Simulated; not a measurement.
**Run report: LuScP$_{2}$, single-point calculation**

- system: LuScP$_{2}$ (4 atoms in the cell)
- method: DFT, r2SCAN, plane waves, PAW, no spin polarisation

The structure was built on a prototype by a generator; it need not be a known phase. The geometry comes from this level: r2SCAN. It belongs to a series of runs on one base structure; here: drawn settings. Figures and captions count atoms from 1; the log counts them from 0 in places.

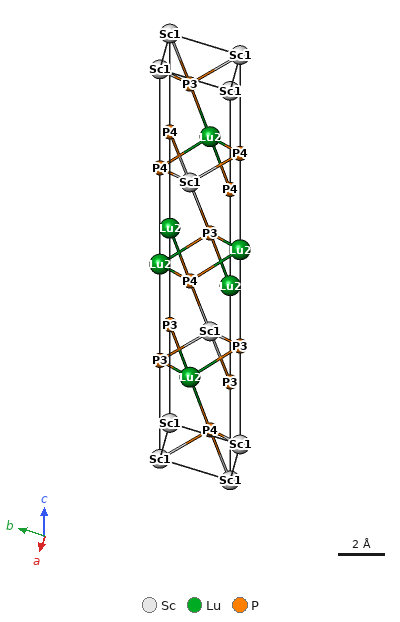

**Figure 1.** The input geometry (ball-and-stick view of the cell 3 times as large as that of the calculation, set on its symmetry axes, seen at an oblique angle; atoms are numbered from 1 in the order of the input). An atom can appear more than once, as a periodic image. Near neighbours in the periodic cell (some may lie outside the picture): Sc has 6 P at 2.68 Å; Lu has 6 P at 2.74 Å; P has 3 Lu at 2.74 Å and 3 Sc at 2.68 Å.

### Results in brief

```tsv
quantity	value
outcome	converged
space group (tolerance 0.01 Å)	R-3m (166)
electrons treated	46
free energy	−18409.5728 eV
Fermi energy	11.244 eV
band gap	none (metallic)
hardware	4 threads of Arm Neoverse V1, 24 GiB of memory available, shared host
wall time	43 s (CPU time 2.8 min)
peak memory	1 GiB
```

### Remarks

Settings chosen away from the usual ones: drawn settings. The program warns: the optical spectrum is taken on partly filled bands.

### Input file
```yaml
crystal:
  lattice:
    - [1.9172658563, 1.1069339583, 6.2510727885]
    - [-1.9172658563, 1.1069339583, 6.2510727885]
    - [0.0, -2.2138679165, 6.2510727885]
  atoms:
    - { symbol: Sc, position: [1.0, 0.0, 0.0] }
    - { symbol: Lu, position: [0.5, 0.5, 0.5] }
    - { symbol: P, position: [0.2527942754, 0.2527942754, 0.2527942754] }
    - { symbol: P, position: [0.7472057246, 0.7472057246, 0.7472057246] }
kpoints:
  mp_grid: { grid: [4, 4, 4] }
hamiltonian:
  xc: r2scan
scf:
  occupations: { method: fermi_dirac, width: 0.02 }
output:
  optics:
    e_range: [0, 30]
    de: 0.2
    sigma: 0.05
    scissors: 0
    scheme: gaussian
    drude_damping: 0.1
    bands: scf
```

Run as:
```bash
dft run input.yaml --threads 4 --pin off --max-ram 3686MiB --backend cpu --events-out ev --progress --plain --runs-dir out
```

### What the program printed
```
basis.fft_grid_basis auto: the FFT boxes are laid along the combinations [[1, 0, -1], [0, 1, -1], [0, 0, 1]] of the cell's own vectors, 3.835, 3.835 and 6.632 Å long. The dense box has 30×30×50 points. Along the cell's own vectors, as sized, it would have 50×50×50, 2.78 times as many. Of the 12 symmetry operations that the crystal satisfies within crystal.symmetry.tolerance (time reversal apart; of a slab, those that keep its plane) the dense box along the cell's own vectors carries 12, and the one as laid loses 8 of those. basis.fft_grid_basis: typed keeps the cell's own vectors: state it where this run's energies or levels are differenced outside the engine with another run's, or held beside a run that keeps those vectors.
Engine: dft, aarch64-unknown-linux-gnu
Pseudopotentials: kind: paw
Pseudopotential: Sc, paw, valence charge 11, recommended cutoff 500 eV (meta_gga), Sc.paw
Pseudopotential: Lu, paw, valence charge 25, recommended cutoff 500 eV (meta_gga), Lu.paw
Pseudopotential: P, paw, valence charge 5, recommended cutoff 500 eV (meta_gga), P.paw
Functional definition: r2SCAN
  parameter k0 = 0.174
  parameter k1 = 0.065
  parameter a1 = 4.9479
  exchange = r2scan_x(k0 = k0, k1 = k1, a1 = a1)
  correlation = r2scan_c
Crystal: 4 atoms, lattice volume = 79.599 Å³
Basis set: ecut = 500 eV, 1973 PW (Γ), FFT grids on a1−a3, a2−a3, a3, exchange–correlation on 120×120×200 points (64 copies of the dense FFT grid, shifted against one another)
Bands: 28, of which v1, the nominal top of the filled ones, is band 23 counted from 1 (22 counted from 0)
Symmetry: 12 space group operations
Space group: R-3m (ITA 166), of the structure as read, at distance tolerance 4.3e-5 Å
k-points: 13 of 64
Non-local potential: Sc, projectors of the file, l = 0: 3, l = 1: 2, l = 2: 3, l = 3: 1
Non-local potential: Lu, projectors of the file, l = 0: 3, l = 1: 2, l = 2: 2, l = 3: 3
Non-local potential: P, projectors of the file, l = 0: 2, l = 1: 2, l = 2: 2
PAW form: soft (Blöchl's): semilocal exchange-correlation on the pseudo side does not see the compensation charge
PAW frozen core: Sc, regenerated for the run's functional (the file was generated under x = pbe(κ = 0.804, μ = 0.2195149727645171), c = pbe(β = 0.06672455060314922))
PAW frozen core: Lu, regenerated for the run's functional (the file was generated under x = pbe(κ = 0.804, μ = 0.2195149727645171), c = pbe(β = 0.06672455060314922))
PAW frozen core: P, regenerated for the run's functional (the file was generated under x = pbe(κ = 0.804, μ = 0.2195149727645171), c = pbe(β = 0.06672455060314922))
PAW one-centre angular grid: Sc, 590 points (default); XC on 160 Gauss nodes
PAW one-centre angular grid: Lu, 974 points (default); XC on 160 Gauss nodes
PAW one-centre angular grid: P, 302 points (default); XC on 160 Gauss nodes
Initial density: superposition of atomic densities (neutral atoms: chi_scale 0, normalization atom), corrected by the library's trained network
Initial wavefunctions: pseudopotential atomic-orbital guess
Functional: x = r2scan, c = r2scan; τ floored in thin density (d = 2e-4 eV/Å³)
SCF iter   1: F=—  HF=-18409.519697 eV  |F-HF|=—  |Δ(HF+E_count)|=         —  Δρ=1.00e-2  dr2=9.19e-2  dr2_τ=3.69e-2  ethr=1.77e-3  ⟨swp⟩=6.7  Hψ=1595  notcnv=0
preconditioner: auto → Resta (q_TF=auto, 2.490 Å⁻¹)  ε∞=10.1  [insulator: Δε(μ)=0.731 eV  Ē_g=7.536 eV  σ=0.020 eV  W_gap=1.00  n_scr=22 (ndim 8)  ℏωp=22.8 eV  f_vac=0.000  D(μ)=0.00/eV (n_scr^D=0)  ε∞_Penn≈10.1]
SCF iter   2: F=—  HF=-18409.584067 eV  |F-HF|=—  |Δ(HF+E_count)|=   6.44e-2  Δρ=5.78e-3  dr2=2.39e-2  dr2_τ=3.70e-3  ethr=2.00e-4  ⟨swp⟩=3.1  Hψ=877  notcnv=0  defer=10
SCF iter   3: F=—  HF=-18409.572093 eV  |F-HF|=—  |Δ(HF+E_count)|=   1.20e-2  Δρ=3.28e-3  dr2=8.46e-3  dr2_τ=3.01e-4  ethr=5.20e-5  ⟨swp⟩=2.7  Hψ=731  notcnv=0  defer=11
SCF iter   4: F=—  HF=-18409.572438 eV  |F-HF|=—  |Δ(HF+E_count)|=   3.45e-4  Δρ=1.25e-3  dr2=1.16e-3  dr2_τ=7.98e-5  ethr=1.84e-5  ⟨swp⟩=3.0  Hψ=811  notcnv=0  defer=11
SCF iter   5: F=—  HF=-18409.572801 eV  |F-HF|=—  |Δ(HF+E_count)|=   3.63e-4  Δρ=3.00e-4  dr2=7.36e-5  dr2_τ=1.56e-6  ethr=2.52e-6  ⟨swp⟩=2.0  Hψ=539  notcnv=0  defer=11
SCF iter   6: F=—  HF=-18409.572842 eV  |F-HF|=—  |Δ(HF+E_count)|=   4.09e-5  Δρ=6.06e-5  dr2=3.25e-6  dr2_τ=1.16e-7  ethr=1.60e-7  ⟨swp⟩=2.0  Hψ=546  notcnv=0  defer=11
SCF iter   7: F=—  HF=-18409.572844 eV  |F-HF|=—  |Δ(HF+E_count)|=   2.35e-6  Δρ=1.31e-5  dr2=2.26e-7  dr2_τ=2.08e-8  ethr=7.07e-9  ⟨swp⟩=2.2  Hψ=652  notcnv=0  defer=11
SCF iter   8: F=—  HF=-18409.572844 eV  |F-HF|=—  |Δ(HF+E_count)|=   1.98e-7  Δρ=5.34e-6  dr2=3.07e-8  dr2_τ=1.51e-9  ethr=4.92e-10  ⟨swp⟩=2.0  Hψ=650  notcnv=0  defer=11
SCF iter   9: F=—  HF=-18409.572844 eV  |F-HF|=—  |Δ(HF+E_count)|=   1.85e-8  Δρ=1.69e-6  dr2=1.66e-9  dr2_τ=1.95e-10  ethr=6.67e-11  ⟨swp⟩=2.0  Hψ=650  notcnv=0  defer=11
SCF iter  10: F=—  HF=-18409.572844 eV  |F-HF|=—  |Δ(HF+E_count)|=   1.73e-9  Δρ=4.03e-7  dr2=1.03e-10  dr2_τ=1.98e-11  ethr=3.61e-12  ⟨swp⟩=2.0  Hψ=650  notcnv=0  defer=11
SCF iter  11: F=—  HF=-18409.572844 eV  |F-HF|=—  |Δ(HF+E_count)|=  5.82e-11  Δρ=1.02e-7  dr2=1.14e-11  dr2_τ=4.30e-13  ethr=1.00e-12  ⟨swp⟩=2.0  Hψ=620  notcnv=0  defer=11
SCF iter  12: F=-18409.572844 eV  HF=-18409.572844 eV  |F-HF|=0.00e0  |Δ(HF+E_count)|=  7.28e-12  Δρ=3.08e-8  dr2=8.62e-13  dr2_τ=6.21e-14  ethr=1.00e-12  ⟨swp⟩=7.7  Hψ=1113  notcnv=0
SCF 1 converged in 12 iterations: F = -18409.572844 eV  dr2 = 8.62e-13
  greatest PAW one-centre occupation: 0.998 electrons in one spin orbital (limit 2), on the Sc atom at site 0 (counted from 0), in its partial waves of l = 0
```

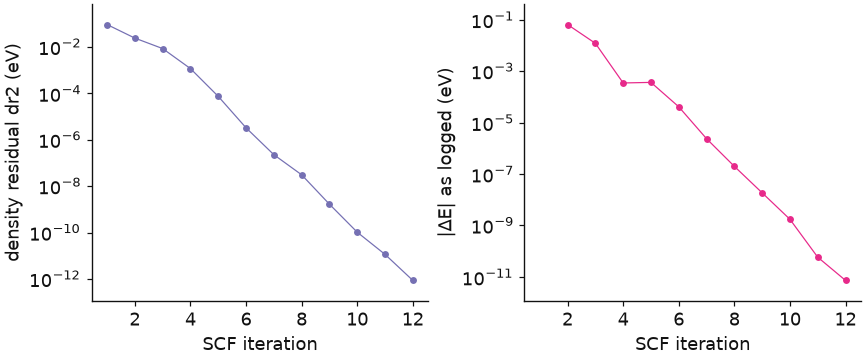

**Figure 2.** Convergence of the self-consistent field: density residual dr2 and size of the energy change against the SCF iteration. The residual falls at every step.

```
Optics k sum: 0 of 13 k-points
Optics k sum: 1 of 13 k-points
Optics k sum: 2 of 13 k-points
Optics k sum: 3 of 13 k-points
Optics k sum: 4 of 13 k-points
Optics k sum: 5 of 13 k-points
Optics k sum: 6 of 13 k-points
Optics k sum: 7 of 13 k-points
Optics k sum: 8 of 13 k-points
Optics k sum: 9 of 13 k-points
Optics k sum: 10 of 13 k-points
Optics k sum: 11 of 13 k-points
Optics k sum: 12 of 13 k-points
Optics k sum: 13 of 13 k-points
Optics k sum: 0 of 13 k-points
Optics k sum: 1 of 13 k-points
Optics k sum: 2 of 13 k-points
Optics k sum: 3 of 13 k-points
Optics k sum: 4 of 13 k-points
Optics k sum: 5 of 13 k-points
Optics k sum: 6 of 13 k-points
Optics k sum: 7 of 13 k-points
Optics k sum: 8 of 13 k-points
Optics k sum: 9 of 13 k-points
Optics k sum: 10 of 13 k-points
Optics k sum: 11 of 13 k-points
Optics k sum: 12 of 13 k-points
Optics k sum: 13 of 13 k-points
Optics k sum: 0 of 13 k-points
Optics k sum: 1 of 13 k-points
Optics k sum: 2 of 13 k-points
Optics k sum: 3 of 13 k-points
Optics k sum: 4 of 13 k-points
Optics k sum: 5 of 13 k-points
Optics k sum: 6 of 13 k-points
Optics k sum: 7 of 13 k-points
Optics k sum: 8 of 13 k-points
Optics k sum: 9 of 13 k-points
Optics k sum: 10 of 13 k-points
Optics k sum: 11 of 13 k-points
Optics k sum: 12 of 13 k-points
Optics k sum: 13 of 13 k-points
Optics k sum: 0 of 13 k-points
Optics k sum: 1 of 13 k-points
Optics k sum: 2 of 13 k-points
Optics k sum: 3 of 13 k-points
Optics k sum: 4 of 13 k-points
Optics k sum: 5 of 13 k-points
Optics k sum: 6 of 13 k-points
Optics k sum: 7 of 13 k-points
Optics k sum: 8 of 13 k-points
Optics k sum: 9 of 13 k-points
Optics k sum: 10 of 13 k-points
Optics k sum: 11 of 13 k-points
Optics k sum: 12 of 13 k-points
Optics k sum: 13 of 13 k-points
SCF converged after 12 iterations
Free energy (F): -18409.572844 eV
Harris-Foulkes:  -18409.572844 eV  (|F-HF|=0.00e0)
Internal energy: -18409.572844 eV  (E = F + TS)
E sigma→0 (E₀):  -18409.572844 eV
Fermi energy:    11.243699 eV
--- Per-component energies (eV) ---
  E_band       = -175.229102
  E_kinetic    = 825.192731
  E_local      = -8589.297779  (includes V_loc(G=0)·N_el)
  E_nonlocal   = 715.618207
  E_hartree    = 3592.342256
  E_xc         = -436.194247
  E_vxc        = -569.628161  (∫ρ·V_xc dr)
  E_paw        = -9498.148331  (= ΣΔE_a)
  E_vpaw       = 227.391589  (= ΣTr[D̂ρ^β])
  E_aug_tail   = 0.000020  (compensation charges beyond the density's cutoff)
  E_vtau       = 30.809726  (kinetic-family band-sum trace: ∫τ·v_τ [+ j·A + Jᵃ·Aᵃ] dr)
  E_ewald      = -5019.343048
  E_core_change = 0.257347  (= ΣΔE_core)
  E_smearing   = -0.000000  (= −TS)
  E_closure    = 0.000000  (closes the sum)
  Σ components = -18409.572844   (vs F -18409.572844, Δ=0.00e0)
--- Band table (eV; the first three rows and the last of 13) ---
  k-point 0: bands = ["-46.1118", "-40.3461", "-18.0053", "-17.9491", "-17.9491", "-16.2146", "-16.1070", "-16.1070", "-0.4690", "1.5668", "6.0719", "6.6705", "6.6705", "6.6779", "6.7094", "6.7249", "6.7249", "6.7516", "8.9722", "8.9722", "11.8047", "11.8047", "11.8395", "12.6589", "12.6589", "12.6886", "13.1784", "13.1784"]
  k-point 1: bands = ["-46.1093", "-40.3434", "-17.9965", "-17.9872", "-17.9578", "-16.2002", "-16.1897", "-16.1260", "0.2560", "1.4996", "6.6443", "6.6696", "6.6848", "6.6930", "6.7155", "6.7223", "6.7247", "7.0242", "8.3823", "8.6992", "9.1618", "10.0680", "10.3400", "12.5549", "13.6543", "14.0846", "14.1929", "14.4175"]
  k-point 2: bands = ["-46.1068", "-40.3407", "-18.0254", "-17.9873", "-17.9666", "-16.2721", "-16.1839", "-16.1449", "1.2210", "1.4578", "6.6234", "6.6858", "6.7078", "6.7195", "6.7258", "6.7307", "6.7349", "7.0240", "7.3994", "8.4128", "8.8187", "9.3769", "9.5989", "12.7408", "13.1406", "14.3282", "14.5644", "15.3470"]
  k-point 12: bands = ["-46.1118", "-40.3461", "-18.0027", "-17.9490", "-17.9490", "-16.2189", "-16.1071", "-16.1071", "0.3127", "0.3999", "6.5846", "6.6621", "6.6621", "6.7036", "6.7238", "6.7238", "6.7516", "8.3715", "8.6382", "9.8222", "9.8222", "9.9030", "9.9030", "13.2047", "13.2047", "13.4960", "14.0370", "14.3055"]
```

### File optics_head.txt
```
# E[eV]	eps2_interband_xx	eps2_interband_yy	eps2_interband_zz	eps2_interband_xy	eps2_interband_xz	eps2_interband_yz	eps1_interband_xx	eps1_interband_yy	eps1_interband_zz	eps1_interband_xy	eps1_interband_xz	eps1_interband_yz	eps2_xx	eps2_yy	eps2_zz	eps2_xy	eps2_xz	eps2_yz	eps1_xx	eps1_yy	eps1_zz	eps1
# format = dft-optics/6
# intraband_term = drude
# n_periodic_directions = 3
# eps1_interband_at_0(xx yy zz xy xz yz) = 41.482602 41.482602 41.232603 0.000000 0.000000 -0.000000
# k_sum = mesh_cells
# eps2_relative_error = 0.0100
# drude_weight_relative_error = 0.0789
# eps1_interband_at_0_relative_error = 0.1819
# f_sum_interband_n_eff(xx yy zz) = 10.610527 10.610527 10.670690
# f_sum_interband_n_eff_momentum_only(xx yy zz) = 8.712125 8.712125 8.746512
# fermi_ev = 11.238265
# fermi_mp_grid = 4 4 4
# fermi_mp_shift = 0 0 0
# occupation_method = fermi_dirac
# smearing_width_ev = 2e-2
# drude_damping_ev = 1e-1
# drude_plasma_energy_squared_ev2(xx yy zz xy xz yz) = 6.487966 6.487966 6.542704 -0.000000 0.000000 0.000000
# drude_plasma_energy_ev(xx yy zz) = 2.547149 2.547149 2.557871
# f_sum_intraband_n_eff(xx yy zz) = 0.374545 0.374545 0.377705
# unresolved_interband_energy_squared_ev2(xx yy zz xy xz yz) = 0.000000 0.000000 0.000000 0.000000 0.000000 0.000000
# f_sum_unresolved_interband_n_eff(xx yy zz) = 0.000000 0.000000 0.000000
# f_sum_n_eff(xx yy zz) = 10.985071 10.985071 11.048395 of n_electrons = 46.000000
# loss_f_sum_n_eff(xx yy zz) = 10.982433 10.982433 11.043987
# perfect_screening_sum(xx yy zz) = 0.999999 0.999999 0.999999
# perfect_screening_sum_on_rows(xx yy zz) = 0.971892 0.971892 0.972486
# perfect_screening_limit(xx yy zz) = 1.000000 1.000000 1.000000
# the maxima of the summed bands' own loss function (the loss_summed_bands columns) are measured between the rows too: peak_sampling_summed_bands says what part of their heights the rows count for, and missed_extrema_summed_bands lists those of which they count for under four fifths, the half width
# peak_sampling_summed_bands_xx(least_part_sampled least_sampled_at_ev n_extrema n_missed) = 2.555081e-1 0.6776932639010652 23 1
# missed_extrema_summed_bands_xx_0(kind at_ev height curvature_half_width_ev lorentzian_area_ev part_sampled) = finite 0.6776932639010652 3.914321e-1 4.551512e-2 5.597087e-2 2.555081e-1
# peak_sampling_summed_bands_yy(least_part_sampled least_sampled_at_ev n_extrema n_missed) = 2.555081e-1 0.6776932639010652 23 1
# missed_extrema_summed_bands_yy_0(kind at_ev height curvature_half_width_ev lorentzian_area_ev part_sampled) = finite 0.6776932639010652 3.914321e-1 4.551512e-2 5.597087e-2 2.555081e-1
# peak_sampling_summed_bands_zz(least_part_sampled least_sampled_at_ev n_extrema n_missed) = 2.379481e-1 0.6824416289375778 23 3
# missed_extrema_summed_bands_zz_0(kind at_ev height curvature_half_width_ev lorentzian_area_ev part_sampled) = finite 0.6824416289375778 3.722419e-1 4.606758e-2 5.387292e-2 2.379481e-1
# missed_extrema_summed_bands_zz_1(kind at_ev height curvature_half_width_ev lorentzian_area_ev part_sampled) = finite 8.691050904191178 1.785842e-2 1.645607e-1 9.232492e-3 7.656163e-1
# missed_extrema_summed_bands_zz_2(kind at_ev height curvature_half_width_ev lorentzian_area_ev part_sampled) = finite 14.315218645992923 2.271293e-1 1.244730e-1 8.881747e-2 6.830939e-1
# n_bands = 28
# the loss_summed_bands columns' heights are not shown to be converged in n_bands (the SCF's count)
# valid_up_to_ev = 2.095945
# loss_band_truncation_warned_of = loss_summed_bands_xx loss_summed_bands_yy loss_summed_bands_zz
# evaluated_top_ev = 62.000000
# all_electron_strengths = true
```
